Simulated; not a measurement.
# C5H10O2 (tetrahydrofurfuryl alcohol) at 6 levels

We compute a comparison of 6 runs (HF/STO-3G, HF/6-31G*, BLYP/6-31G*, SVWN5/6-31G*, r2SCAN/6-31G*, B3LYP/6-31G*) of C5H10O2 (tetrahydrofurfuryl alcohol). 

The calculation is run with an electronic-structure code.

26 further runs of the same task are left out: 26 set aside as unsound or not needed. Runs told in other sessions of the task aren't counted.

### 1 The molecule

C5H10O2 has 17 atoms, charge 0, and is taken as a singlet. As SMILES, `OCC1CCCO1`. The C3–H11 distance was set to 1.972 Å, away from the relaxed value. At this shape a bond of the SMILES string is far longer than usual.

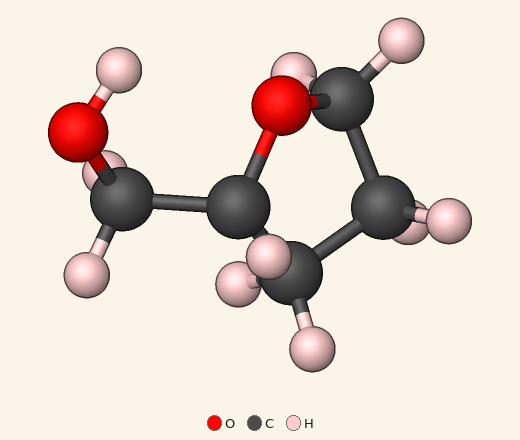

The structure, seen from a chosen angle (oxygen red, carbon dark grey, hydrogen pink).

### 2 A single-point energy at HF/STO-3G (run 1)

run.yaml reads:

```yaml
crystal:
  periodic: [false, false, false]
  atoms:
    - {symbol: O, position_ang: [-0.128649, -2.219899, -1.683354]}
    - {symbol: C, position_ang: [-0.379669, -0.839519, -1.741354]}
    - {symbol: C, position_ang: [-0.116549, -0.165179, -0.413024]}
    - {symbol: C, position_ang: [-0.467969, 1.323861, -0.399994]}
    - {symbol: C, position_ang: [-1.243989, 1.491681, 0.902976]}
    - {symbol: C, position_ang: [-1.906259, 0.134031, 1.034166]}
    - {symbol: O, position_ang: [-0.930259, -0.789109, 0.586746]}
    - {symbol: H, position_ang: [-0.582669, -2.542489, -0.897094]}
    - {symbol: H, position_ang: [-1.419789, -0.635659, -2.041934]}
    - {symbol: H, position_ang: [0.276901, -0.421069, -2.509974]}
    - {symbol: H, position_ang: [1.758900, -0.487150, 0.105240]}
    - {symbol: H, position_ang: [0.417151, 1.957611, -0.457374]}
    - {symbol: H, position_ang: [-1.106649, 1.566241, -1.255644]}
    - {symbol: H, position_ang: [-0.560939, 1.654421, 1.740506]}
    - {symbol: H, position_ang: [-1.957889, 2.316381, 0.876596]}
    - {symbol: H, position_ang: [-2.810659, 0.078461, 0.410876]}
    - {symbol: H, position_ang: [-2.177829, -0.132999, 2.057136]}
basis:
  gaussian:
    orbitals: STO-3G
accuracy: high
output: {orbitals: {seedname: orbitals}}
hamiltonian:
  xc: hf
```

The run is started by

```console
$ dft run run.yaml --threads 1 --pin off --max-ram 3480MiB --events-out events.jsonl --progress --plain --runs-dir runs
```

The program printed:

```text
Warning: RAYON_NUM_THREADS=1 ignored (pool sized by the plan → 1); use --threads N
Functional definition: HF
  name "HF"
  exchange = exact_x
  correlation = 0
1071 factors; integrals over basis functions are off by at most 4.7e-9 eV
mean field evaluation 1: about -9255.7750 eV, gradient 3.6e1 eV
mean field evaluation 2: about -9256.2716 eV, gradient 3.6e1 eV
mean field evaluation 4: about -9261.3488 eV, gradient 3.1e0 eV
mean field evaluation 8: about -9261.3911 eV, gradient 5.0e-4 eV
mean field -9261.39113311 eV, -340.3498465454 hartree, gradient 9.2e-9 eV, S^2 0.000000; 0 other end points of the search recorded, 0 dependent functions left out
reference -9261.39113311 eV, -340.3498465454 hartree; 28, 28 occupied and 17, 17 virtual orbitals, 1071 factors
Total energy: -9261.39113311 eV, -340.3498465454 hartree
```

Wall time 1.1 s (1 thread of Arm Neoverse V1, shared host); peak memory 0.11 GiB.

### 3 A single-point energy at HF/6-31G(d) (spherical functions) (run 2)

job.yaml reads:

```yaml
crystal:
  periodic: [false, false, false]
  atoms:
    - {symbol: O, position_ang: [-0.128649, -2.219899, -1.683354]}
    - {symbol: C, position_ang: [-0.379669, -0.839519, -1.741354]}
    - {symbol: C, position_ang: [-0.116549, -0.165179, -0.413024]}
    - {symbol: C, position_ang: [-0.467969, 1.323861, -0.399994]}
    - {symbol: C, position_ang: [-1.243989, 1.491681, 0.902976]}
    - {symbol: C, position_ang: [-1.906259, 0.134031, 1.034166]}
    - {symbol: O, position_ang: [-0.930259, -0.789109, 0.586746]}
    - {symbol: H, position_ang: [-0.582669, -2.542489, -0.897094]}
    - {symbol: H, position_ang: [-1.419789, -0.635659, -2.041934]}
    - {symbol: H, position_ang: [0.276901, -0.421069, -2.509974]}
    - {symbol: H, position_ang: [1.758900, -0.487150, 0.105240]}
    - {symbol: H, position_ang: [0.417151, 1.957611, -0.457374]}
    - {symbol: H, position_ang: [-1.106649, 1.566241, -1.255644]}
    - {symbol: H, position_ang: [-0.560939, 1.654421, 1.740506]}
    - {symbol: H, position_ang: [-1.957889, 2.316381, 0.876596]}
    - {symbol: H, position_ang: [-2.810659, 0.078461, 0.410876]}
    - {symbol: H, position_ang: [-2.177829, -0.132999, 2.057136]}
basis:
  gaussian:
    orbitals: 6-31G_st_-spherical.json
hamiltonian:
  xc: hf
accuracy: high
output:
  orbitals: {seedname: orbitals}
```

The basis set 6-31G* is read from a file made from the Basis Set Exchange's data (not shown).

The run is started by

```console
$ dft run job.yaml --threads 1 --pin off --max-ram 3480MiB --events-out events.jsonl --progress --plain --runs-dir runs
```

The program printed:

```text
Warning: RAYON_NUM_THREADS=1 ignored (pool sized by the plan → 1); use --threads N
[... 4 set-up lines as earlier in the session ...]
3049 factors; integrals over basis functions are off by at most 4.5e-9 eV
mean field evaluation 1: about -9376.3787 eV, gradient 4.0e1 eV
mean field evaluation 2: about -9376.3814 eV, gradient 4.0e1 eV
mean field evaluation 4: about -9380.3096 eV, gradient 5.4e0 eV
mean field evaluation 8: about -9380.3906 eV, gradient 9.8e-2 eV
mean field -9380.39070324 eV, -344.7230000869 hartree, gradient 1.2e-8 eV, S^2 0.000000; 0 other end points of the search recorded, 0 dependent functions left out
reference -9380.39070324 eV, -344.7230000869 hartree; 28, 28 occupied and 90, 90 virtual orbitals, 3049 factors
Total energy: -9380.39070324 eV, -344.7230000869 hartree
```

Wall time 11 s (1 thread of Arm Neoverse V1, shared host); peak memory 0.48 GiB.

Runs 3 to 4 aren't shown in full; the table further down has their settings and results.

### 4 The energy at r2SCAN/6-31G(d) (spherical functions) (run 5)

run.yaml: that of step 2 with these lines changed.

```diff
@@ -21,7 +21,5 @@
 basis:
-  gaussian:
-    orbitals: STO-3G
+  gaussian: {orbitals: 6-31G_st_-spherical.json}
+hamiltonian: {xc: r2scan}
 accuracy: high
 output: {orbitals: {seedname: orbitals}}
-hamiltonian:
-  xc: hf
```

The basis set 6-31G* is read from a file made from the Basis Set Exchange's data (not shown).

The run is started by

```console
$ dft run run.yaml --threads 1 --pin off --max-ram 3480MiB --events-out events.jsonl --progress --plain --runs-dir runs
```

The program printed:

```text
Warning: RAYON_NUM_THREADS=1 ignored (pool sized by the plan → 1); use --threads N
Functional definition: r2SCAN
  name "r2SCAN"
  parameter k0 = 0.174
  parameter k1 = 0.065
  parameter a1 = 4.9479
  exchange = r2scan_x(k0 = k0, k1 = k1, a1 = a1)
  correlation = r2scan_c
3049 factors; integrals over basis functions are off by at most 4.5e-9 eV
mean field evaluation 1: about -9423.3407 eV, gradient 6.5e1 eV
mean field evaluation 2: about -9408.4698 eV, gradient 9.9e1 eV
mean field evaluation 4: about -9432.9362 eV, gradient 6.6e0 eV
mean field evaluation 8: about -9433.0314 eV, gradient 3.2e-1 eV
mean field evaluation 16: about -9433.0150 eV, gradient 1.1e-4 eV
mean field -9433.01496528 eV, -346.6569060470 hartree, gradient 2.2e-8 eV, S^2 0.000000; 0 other end points of the search recorded, 0 dependent functions left out
reference -9433.01496592 eV, -346.6569060704 hartree; 28, 28 occupied and 90, 90 virtual orbitals, 3049 factors
Total energy: -9433.01496592 eV, -346.6569060704 hartree
```

It took 39 s on 1 thread of Arm Neoverse V1, shared host; peak memory 0.52 GiB.

### 5 A single-point energy at B3LYP/6-31G(d) (Cartesian functions) (run 6)

input.yaml reads:

```yaml
crystal:
  periodic: [false, false, false]
  atoms:
    - {symbol: O, position_ang: [-0.128649, -2.219899, -1.683354]}
    - {symbol: C, position_ang: [-0.379669, -0.839519, -1.741354]}
    - {symbol: C, position_ang: [-0.116549, -0.165179, -0.413024]}
    - {symbol: C, position_ang: [-0.467969, 1.323861, -0.399994]}
    - {symbol: C, position_ang: [-1.243989, 1.491681, 0.902976]}
    - {symbol: C, position_ang: [-1.906259, 0.134031, 1.034166]}
    - {symbol: O, position_ang: [-0.930259, -0.789109, 0.586746]}
    - {symbol: H, position_ang: [-0.582669, -2.542489, -0.897094]}
    - {symbol: H, position_ang: [-1.419789, -0.635659, -2.041934]}
    - {symbol: H, position_ang: [0.276901, -0.421069, -2.509974]}
    - {symbol: H, position_ang: [1.758900, -0.487150, 0.105240]}
    - {symbol: H, position_ang: [0.417151, 1.957611, -0.457374]}
    - {symbol: H, position_ang: [-1.106649, 1.566241, -1.255644]}
    - {symbol: H, position_ang: [-0.560939, 1.654421, 1.740506]}
    - {symbol: H, position_ang: [-1.957889, 2.316381, 0.876596]}
    - {symbol: H, position_ang: [-2.810659, 0.078461, 0.410876]}
    - {symbol: H, position_ang: [-2.177829, -0.132999, 2.057136]}
basis:
  gaussian:
    orbitals: "6-31G*"
magnetization:
  spin_polarized: false
hamiltonian:
  xc: {name: B3LYP}
accuracy: high
output: {orbitals: {seedname: orbitals}}
```

The run is started by

```console
$ dft run input.yaml --threads 1 --pin off --max-ram 3480MiB --events-out events.jsonl --progress --plain --runs-dir runs
```

The program printed:

```text
Warning: RAYON_NUM_THREADS=1 ignored (pool sized by the plan → 1); use --threads N
Functional definition: B3LYP
  name "B3LYP"
  parameter a0 = 0.2
  parameter ax = 0.72
  parameter ac = 0.81
  exchange = (1 - a0 - ax)*slater_x + ax*b88_x + a0*exact_x
  correlation = (1 - ac)*vwn_rpa_c + ac*lyp_c
3103 factors; integrals over basis functions are off by at most 3.4e-9 eV
mean field evaluation 1: about -9429.4683 eV, gradient 6.4e1 eV
mean field evaluation 2: about -9420.5772 eV, gradient 8.9e1 eV
mean field evaluation 4: about -9438.3036 eV, gradient 5.6e0 eV
mean field evaluation 8: about -9438.5880 eV, gradient 1.3e0 eV
mean field evaluation 16: about -9438.5931 eV, gradient 7.0e-4 eV
mean field -9438.59307902 eV, -346.8618979460 hartree, gradient 8.6e-8 eV, S^2 0.000000; 0 other end points of the search recorded, 0 dependent functions left out
reference -9438.59312027 eV, -346.8618994618 hartree; 28, 28 occupied and 97, 97 virtual orbitals, 3103 factors
Total energy: -9438.59312027 eV, -346.8618994618 hartree
```

Wall time 26 s (1 thread of Arm Neoverse V1, shared host); peak memory 0.59 GiB.

### 6 Overview of the runs

```tsv
run	level	Cartesian functions	energy (Eh)	HOMO energy (eV)	LUMO energy (eV)	HOMO–LUMO gap (eV)	wall time
1	HF/STO-3G	no	-340.349847	-6.96	5.78	12.74	1.1 s
2	HF/6-31G* (spherical functions)	no	-344.723000	-9.27	2.70	11.97	11 s
3	BLYP/6-31G* (spherical functions)	no	-346.711978	-5.24	-1.77	3.47	20 s
4	SVWN5/6-31G* (spherical functions)	no	-343.947787	-5.41	-1.91	3.50	14 s
5	r2SCAN/6-31G* (spherical functions)	no	-346.656906	-5.67	-1.82	3.85	39 s
6	B3LYP/6-31G* (Cartesian functions)	yes	-346.861899	-6.42	-1.25	5.17	26 s
```

### 7 Results

| quantity | value |
| --- | --- |
| run 6: total energy | -346.86190 Eh |
| run 6: HOMO energy | -6.42 eV |
| run 6: LUMO energy | -1.25 eV |
| run 6: HOMO–LUMO gap | 5.17 eV |

**Reading.** The HOMO–LUMO gap runs from 3.47 eV (BLYP/6-31G*) to 12.74 eV (HF/STO-3G). The two ends differ in method and basis. Totals of different functionals can't be ranked against each other. In run 1 the basis is minimal, so the values are rough. In all runs a closed-shell determinant meets a far-stretched bond; if it breaks into open shells, such a determinant describes it badly, and no broken-symmetry solution was shown. All runs together took 1.8 min, the longest 39 s.
